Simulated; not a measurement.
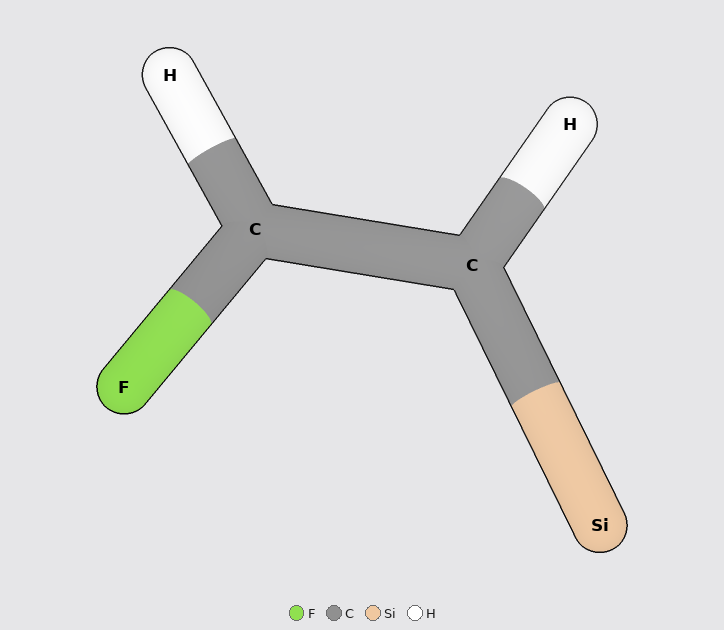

Charge +1, singlet. The computed structure is the end point of a PBE0-D4/def2-TZVP optimisation. No frequency run is at hand to confirm it as a minimum. Level of theory: RKS PBE0-D4/def2-TZVPP.

Predict the main results.

The species is C2H2FSi(+).
- HOMO energy (Kohn–Sham orbital): −14.24 eV
- LUMO energy (Kohn–Sham orbital): −9.05 eV
- HOMO–LUMO gap: 5.18 eV

Time and hardware: the PBE0-D4/def2-TZVPP run behind this (6 atoms in its input) took 1.6 s on 2 threads of Intel Xeon Platinum 8488C. The host was shared with other jobs. The program was a development build.
